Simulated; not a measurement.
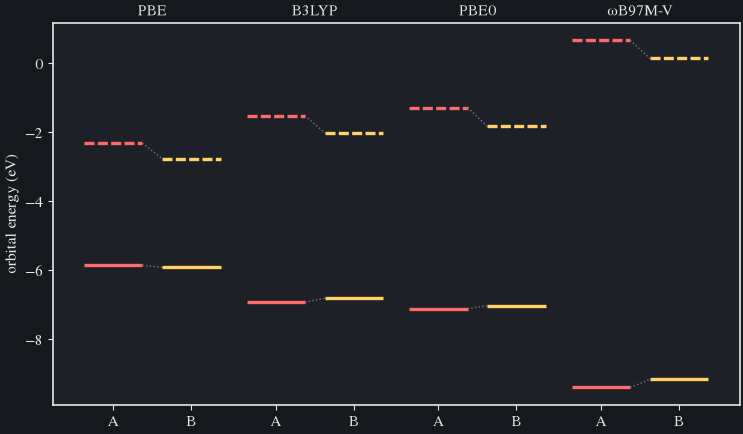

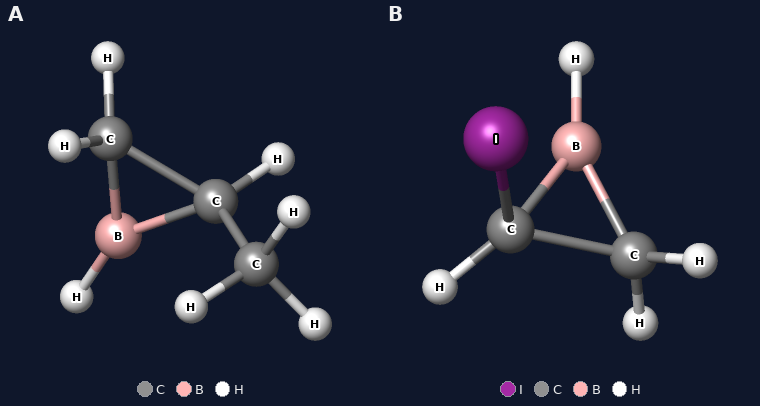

One change: A, C₃H₇B (SMILES C[C@H]1BC1), becomes B, C₂H₄BI (SMILES I[C@H]1BC1). CH₃ on C is replaced by I. HOMO (solid) and LUMO (dashed) computed in def2-TZVPP at PBE0-D4/def2-TZVP geometries, both minima by their frequencies, gas phase. Empty levels above zero depend strongly on the basis.

What does the change do to HOMO and LUMO?

PBE: the HOMO falls by 0.06 eV, the LUMO falls by 0.45 eV, and the separation goes from 3.54 to 3.15 eV. B3LYP: the HOMO rises by 0.11 eV, the LUMO falls by 0.50 eV, and the separation goes from 5.41 to 4.80 eV. PBE0: the HOMO rises by 0.08 eV, the LUMO falls by 0.54 eV, and the separation goes from 5.83 to 5.21 eV. ωB97M-V: the HOMO rises by 0.23 eV, the LUMO falls by 0.52 eV, and the separation goes from 10.07 to 9.31 eV.

Do the functionals agree on the effect?

Not on every direction; the HOMO shift lies between −0.06 and 0.23 eV and the LUMO shift between −0.54 and −0.45 eV, while the separations themselves differ by up to 6.5 eV between functionals.

Caveats: core potentials past krypton; spin-orbit coupling is left out, and with I it can shift these values.
